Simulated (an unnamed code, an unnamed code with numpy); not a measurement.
# Carriers in AlN (2H polytype, cell built by hand), part 3 of 3

Wanted: the gap, valleys, effective masses and constant-relaxation-time transport of AlN (2H polytype, cell built by hand).

unnamed code; DFT r2SCAN, scalar-relativistic, plane waves, PAW; PAW set soft_1.

So far, gap on the ground-state mesh (eV): step 2 (a first look on a coarse mesh) 4.77; step 3 (relaxing cell and atoms, k-mesh 9×9×4, smearing width 0.02 eV) 4.87; step 8 (k-mesh 9×9×4, smearing width 0.01 eV, other band count) 4.87.

## Step 9: Boltzmann transport at constant relaxation time

Boltzmann transport with one relaxation time: doping only moves the chemical potential, and τ drops out of the Seebeck and Hall coefficients.

This step: DFT r2SCAN, scalar-relativistic, plane waves, PAW; PAW set soft_1 (unnamed code with numpy post-processing).

Numbers from this step:

```yaml
hole_density_of_states_mass_at_300_k: 1.7 m_e, all valleys
electron_density_of_states_mass_at_300_k: 0.308 m_e, all valleys; rough where light
gap_used: 4.874 eV
```

Rigid bands, constant relaxation time; rows that the mesh does not resolve are left out; y agrees with x. Transport, by row, the first 40 of 47 rows:

| T (K) | doping (cm^-3, + holes) | mu - E_VBM (eV) | S x (uV/K) | S z (uV/K) | sigma/tau x (1/(Ω m s)) | sigma/tau z (1/(Ω m s)) | kappa_e/tau x (W/(m K s)) | kappa_e/tau z (W/(m K s)) | S² sigma/tau x (W/(m K² s)) | S² sigma/tau z (W/(m K² s)) | R_H, B along z (cm³/C) | Lorenz number (1e-8 V²/K²) | conductivity mass (m_e) | minority/majority carriers | mean S with tau ~ 1/DOS (uV/K) |
| --- | --- | --- | --- | --- | --- | --- | --- | --- | --- | --- | --- | --- | --- | --- | --- |
| 300 | -1.00e21 | 5.684 | -33.5 | -44.5 | 5.71e19 | 7.04e19 | 4.38e14 | 5.39e14 | 6.41e10 | 1.40e11 | -0.00621 | 2.56 | 0.458 | 1.80e-97 | 32 |
| 300 | -3.00e20 | 5.345 | -22.7 | -23.6 | 2.14e19 | 2.18e19 | 1.55e14 | 1.60e14 | 1.10e10 | 1.21e10 | -0.0208 | 2.42 | 0.393 | 3.00e-91 | -9.3 |
| 300 | -1.00e20 | 5.114 | -44.2 | -43.7 | 8.03e18 | 8.19e18 | 5.68e13 | 5.81e13 | 1.57e10 | 1.56e10 | -0.0625 | 2.36 | 0.349 | 6.90e-87 | -21.5 |
| 300 | -3.00e19 | 4.981 | -91.1 | -89.5 | 2.56e18 | 2.68e18 | 1.67e13 | 1.74e13 | 2.12e10 | 2.15e10 | -0.209 | 2.18 | 0.326 | 3.90e-84 | -60.3 |
| 300 | -3.00e18 | 4.871 | -251.3 | -249.5 | 2.63e17 | 2.81e17 | 1.50e12 | 1.58e12 | 1.66e10 | 1.75e10 | -2.08 | 1.89 | 0.314 | 2.80e-81 | -207.9 |
| 300 | -1.00e18 | 4.838 | -342.6 | -340.6 | 8.79e16 | 9.39e16 | 4.91e11 | 5.19e11 | 1.03e10 | 1.09e10 | -6.25 | 1.86 | 0.313 | 2.90e-80 | -296.9 |
| 300 | -1.00e17 | 4.777 | -539.4 | -537.3 | 8.79e15 | 9.40e15 | 4.87e10 | 5.16e10 | 2.56e9 | 2.71e9 | -62.6 | 1.84 | 0.313 | 3.10e-78 | -492.6 |
| 300 | 1.00e17 | 0.1633 | 788.3 | 737.5 | 8.09e14 | 7.40e15 | 4.90e9 | 3.35e10 | 5.02e8 | 4.02e9 | 55.7 | 1.6 | 0.938 | 3.20e-78 | 699.8 |
| 300 | 1.00e18 | 0.1036 | 589.9 | 539.2 | 8.09e15 | 7.39e16 | 4.91e10 | 3.35e11 | 2.82e9 | 2.15e10 | 5.57 | 1.6 | 0.939 | 3.10e-80 | 501.6 |
| 300 | 3.00e18 | 0.075 | 495.4 | 444.9 | 2.43e16 | 2.21e17 | 1.47e11 | 1.00e12 | 5.97e9 | 4.37e10 | 1.85 | 1.61 | 0.941 | 3.50e-81 | 407.3 |
| 300 | 1.00e19 | 0.0429 | 392.3 | 342.3 | 8.14e16 | 7.27e17 | 4.95e11 | 3.34e12 | 1.25e10 | 8.52e10 | 0.554 | 1.62 | 0.95 | 3.00e-82 | 305.1 |
| 300 | 3.00e19 | 0.0117 | 299.2 | 250.9 | 2.47e17 | 2.11e18 | 1.52e12 | 1.00e13 | 2.21e10 | 1.33e11 | 0.182 | 1.67 | 0.973 | 3.00e-83 | 214.5 |
| 300 | 1.00e20 | -0.0289 | 201.3 | 157.6 | 8.47e17 | 6.39e18 | 5.43e12 | 3.29e13 | 3.43e10 | 1.59e11 | 0.0529 | 1.8 | 1.05 | 1.90e-84 | 123.4 |
| 300 | 3.00e20 | -0.0818 | 126.3 | 88.2 | 2.61e18 | 1.56e19 | 1.88e13 | 9.24e13 | 4.17e10 | 1.22e11 | 0.0169 | 2.08 | 1.22 | 8.00e-86 | 56 |
| 300 | 1.00e21 | -0.1764 | 89.3 | 43.6 | 9.15e18 | 3.45e19 | 7.54e13 | 2.42e14 | 7.30e10 | 6.55e10 | 0.00805 | 2.48 | 1.6 | 6.20e-88 | 2.7 |
| 600 | -1.00e21 | 5.661 | -61.7 | -78 | 5.63e19 | 6.92e19 | 9.52e14 | 1.16e15 | 2.14e11 | 4.20e11 | -0.00627 | 2.81 | 0.465 | 5.30e-49 | 48.7 |
| 600 | -3.00e20 | 5.338 | -45.9 | -48 | 2.12e19 | 2.17e19 | 3.07e14 | 3.24e14 | 4.47e10 | 5.01e10 | -0.0209 | 2.44 | 0.396 | 9.00e-46 | -19.2 |
| 600 | -1.00e20 | 5.104 | -85.3 | -84.6 | 7.91e18 | 8.07e18 | 1.04e14 | 1.07e14 | 5.76e10 | 5.78e10 | -0.0625 | 2.2 | 0.354 | 2.50e-43 | -49 |
| 600 | -3.00e19 | 4.96 | -157.1 | -155.1 | 2.50e18 | 2.59e18 | 3.00e13 | 3.10e13 | 6.16e10 | 6.23e10 | -0.209 | 2 | 0.334 | 1.40e-41 | -112.2 |
| 600 | -1.00e19 | 4.877 | -240 | -237.7 | 8.46e17 | 8.85e17 | 9.66e12 | 1.00e13 | 4.87e10 | 5.00e10 | -0.626 | 1.9 | 0.328 | 2.00e-40 | -192 |
| 600 | -3.00e18 | 4.804 | -339.2 | -336.9 | 2.55e17 | 2.68e17 | 2.85e12 | 2.96e12 | 2.94e10 | 3.04e10 | -2.08 | 1.85 | 0.326 | 2.70e-39 | -289.6 |
| 600 | -1.00e18 | 4.745 | -432.6 | -430.2 | 8.53e16 | 8.95e16 | 9.45e11 | 9.82e11 | 1.60e10 | 1.66e10 | -6.25 | 1.84 | 0.325 | 2.60e-38 | -382.4 |
| 600 | -1.00e17 | 4.625 | -630.4 | -628 | 8.54e15 | 8.96e15 | 9.43e10 | 9.80e10 | 3.39e9 | 3.54e9 | -62.6 | 1.83 | 0.325 | 2.70e-36 | -579.9 |
| 600 | 1.00e17 | 0.3895 | 911.3 | 834.8 | 8.85e14 | 4.98e15 | 1.47e10 | 4.81e10 | 7.35e8 | 3.47e9 | 69.8 | 1.91 | 1.25 | 2.70e-36 | 787.5 |
| 600 | 1.00e18 | 0.2704 | 712.9 | 636.5 | 8.85e15 | 4.98e16 | 1.47e11 | 4.81e11 | 4.50e9 | 2.02e10 | 6.98 | 1.91 | 1.25 | 2.70e-38 | 589.2 |
| 600 | 3.00e18 | 0.2134 | 618.4 | 541.9 | 2.66e16 | 1.49e17 | 4.42e11 | 1.44e12 | 1.02e10 | 4.38e10 | 2.33 | 1.92 | 1.25 | 3.00e-39 | 494.6 |
| 600 | 1.00e19 | 0.1506 | 515.1 | 438.7 | 8.86e16 | 4.95e17 | 1.48e12 | 4.80e12 | 2.35e10 | 9.52e10 | 0.7 | 1.92 | 1.26 | 2.60e-40 | 391.3 |
| 600 | 3.00e19 | 0.0922 | 421.7 | 345.5 | 2.66e17 | 1.46e18 | 4.45e12 | 1.44e13 | 4.74e10 | 1.74e11 | 0.235 | 1.95 | 1.27 | 2.80e-41 | 297.8 |
| 600 | 1.00e20 | 0.0244 | 322.7 | 246.7 | 8.95e17 | 4.64e18 | 1.51e13 | 4.75e13 | 9.32e10 | 2.82e11 | 0.0718 | 2.01 | 1.32 | 2.30e-42 | 198.1 |
| 600 | 3.00e20 | -0.0469 | 241.3 | 165.3 | 2.74e18 | 1.23e19 | 4.68e13 | 1.38e14 | 1.59e11 | 3.36e11 | 0.0256 | 2.17 | 1.43 | 1.90e-43 | 113.8 |
| 600 | 1.00e21 | -0.148 | 174.5 | 100.9 | 9.55e18 | 3.02e19 | 1.58e14 | 4.08e14 | 2.91e11 | 3.08e11 | 0.00959 | 2.44 | 1.71 | 8.20e-45 | 38.9 |
| 900 | -1.00e21 | 5.628 | -87.6 | -104.8 | 5.54e19 | 6.79e19 | 1.48e15 | 1.77e15 | 4.25e11 | 7.46e11 | -0.00631 | 2.94 | 0.473 | 1.30e-32 | 40.8 |
| 900 | -3.00e20 | 5.322 | -75.1 | -82.1 | 2.08e19 | 2.16e19 | 4.88e14 | 5.55e14 | 1.17e11 | 1.46e11 | -0.021 | 2.69 | 0.401 | 2.20e-30 | -26.4 |
| 900 | -1.00e20 | 5.086 | -122 | -122.8 | 7.72e18 | 7.91e18 | 1.50e14 | 1.61e14 | 1.15e11 | 1.19e11 | -0.0627 | 2.2 | 0.362 | 1.40e-28 | -75.3 |
| 900 | -3.00e19 | 4.925 | -204.4 | -203.4 | 2.42e18 | 2.50e18 | 4.30e13 | 4.55e13 | 1.01e11 | 1.03e11 | -0.209 | 1.99 | 0.345 | 3.70e-27 | -152.4 |
| 900 | -1.00e19 | 4.818 | -292 | -290.5 | 8.19e17 | 8.50e17 | 1.40e13 | 1.48e13 | 6.99e10 | 7.17e10 | -0.627 | 1.92 | 0.34 | 4.40e-26 | -238.2 |
| 900 | -3.00e18 | 4.717 | -393.2 | -391.5 | 2.47e17 | 2.57e17 | 4.17e12 | 4.40e12 | 3.82e10 | 3.93e10 | -2.09 | 1.89 | 0.338 | 5.40e-25 | -338.6 |
| 900 | -1.00e18 | 4.63 | -487.1 | -485.4 | 8.25e16 | 8.57e16 | 1.39e12 | 1.46e12 | 1.96e10 | 2.02e10 | -6.27 | 1.88 | 0.337 | 5.00e-24 | -432.3 |
| 900 | -1.00e17 | 4.45 | -685.2 | -683.5 | 8.25e15 | 8.58e15 | 1.39e11 | 1.46e11 | 3.87e9 | 4.01e9 | -62.7 | 1.88 | 0.337 | 5.10e-22 | -630.3 |
| 900 | 1.00e17 | 0.6474 | 1004 | 911.1 | 9.49e14 | 3.56e15 | 2.41e10 | 6.19e10 | 9.57e8 | 2.95e9 | 86.3 | 2.24 | 1.55 | 5.10e-22 | 848 |

Mean of the diagonal. Table of Seebeck coefficient by p-type doping:

| p-type doping (cm^-3) | 300 K (μV/K) | 600 K (μV/K) | 900 K (μV/K) |
| --- | --- | --- | --- |
| 1.0e17 | 771 | 886 | 973 |
| 1.0e18 | 573 | 687 | 775 |
| 3.0e18 | 479 | 593 | 680 |
| 1.0e19 | 376 | 490 | 577 |
| 3.0e19 | 283 | 396 | 483 |
| 1.0e20 | 187 | 297 | 382 |
| 3.0e20 | 114 | 216 | 295 |
| 1.0e21 | 74.1 | 150 | 212 |

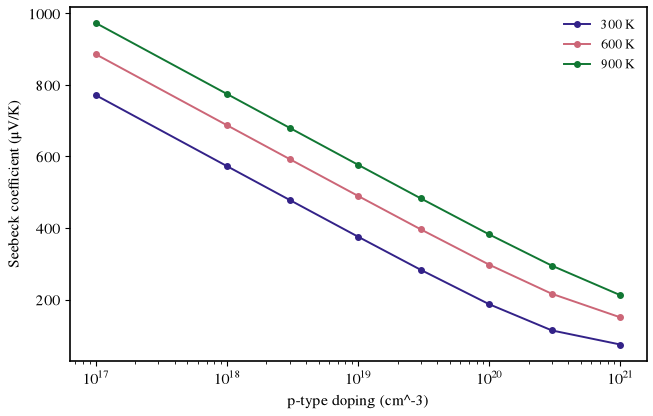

Seebeck coefficient against p-type doping.

The density of states has structure finer than the step of the table below, so its rows give means over 0.5 eV, whole bins alone (the curve runs from -1.5 to 6.34 eV). Peaks (eV: height): -0.86: 5.03.

The density of states by energy, zero at the valence-band maximum; means over each step:

| energy (eV) | density of states (states/eV/cell) |
| --- | --- |
| -1.0 | 4.22 |
| -0.5 | 2.12 |
| 0.0 | 0.168 |
| 0.5 | 0 |
| 1.0 | 0 |
| 1.5 | 0 |
| 2.0 | 0 |
| 2.5 | 0 |
| 3.0 | 0 |
| 3.5 | 0 |
| 4.0 | 0 |
| 4.5 | 0 |
| 5.0 | 0.0171 |
| 5.5 | 0.103 |
| 6.0 | 0.812 |

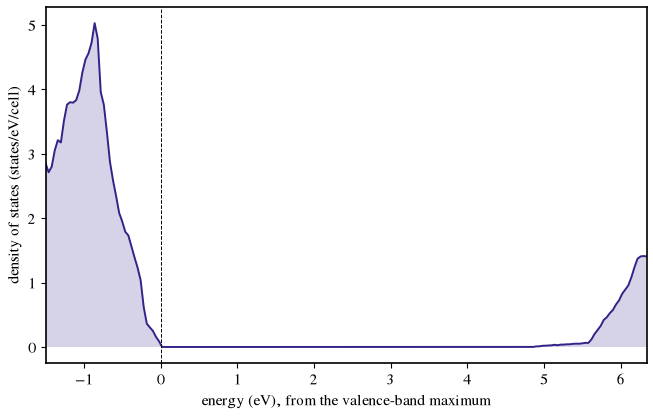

Density of states against energy.

Settings: bands on 18×18×10 points, 1436 star functions (5 a point), sums on 108×108×60; no shift of the gap.

The thermal density-of-states mass of electrons, 0.31 mₑ, agrees with 0.30 mₑ from the curvature and the valley count.

## Step 10: Results

```
gap                                                      : 4.874 eV, direct
valence-band maximum                                     : Γ
conduction-band minimum                                  : Γ
electron masses (mₑ)                                     : 0.297, 0.309, 0.309
hole masses (mₑ)                                         : 0.252, 4.55, 4.55
Seebeck coefficient at 300 K, p-type 1e19 cm⁻³ (x, y, z) : 392, 392, 342 µV/K
```

In words: AlN (2H polytype, cell built by hand) has a direct gap of 4.87 eV at this level, from Γ to Γ, with conductivity masses of 0.30 mₑ (from the curvature) for electrons and 0.68 mₑ for holes. The conduction valley is nearly isotropic. At 1e20 cm⁻³ and 300 K the power factor over τ is larger for holes, by a factor of 4.8; equal relaxation times are assumed, which favours heavy bands. Between 1e17 and 1e18 cm⁻³ the Seebeck coefficient of holes falls by 198 µV/K, the (k/e) ln 10 = 198 µV/K a decade of a non-degenerate gas. Semilocal functionals usually give gaps that are too small, and light masses that are too light along with them. The PAW files were made for PBE, whichever functional acts on the valence electrons. The cell was built by hand with ideal stacking and relaxed free-standing, without a substrate.

Measured cost of this study's runs, whether or not they are used above (unnamed code, r2SCAN, AlN, 4 atoms, cutoff 600 eV), all on 4 threads of Intel Xeon at 2.50GHz (Skylake/Cascade Lake), shared host:

| run | k-mesh | dense mesh | runs | wall time |
| --- | --- | --- | --- | --- |
| SCF | 6×6×4 | – | 1 | 3.2 s |
| cell relaxation | 9×9×4 | – | 2 | 7.9 to 23 s each |
| SCF, dense-mesh levels and bands, from a saved state | 9×9×4 | 18×18×10 | 1 | 14 s |
| SCF and states at listed k-points, from a saved state | 9×9×4 | – | 3 | 4.7 to 13 s each |

Each time is that of one step. Some steps read the files of earlier runs, which need not all be listed here.

[Launcher and loader lines and one remark on files are left out of these logs.]

[Logs are printed without paths, hosts, clocks, repeated set-up lines and the standing remarks that a program may print on its own settings, such as how far it seeks lower states.]

[Hosts, paths, dates, database ids (printed as entryN), source tags and the programs' standing remarks are cut or masked in the printed files.]
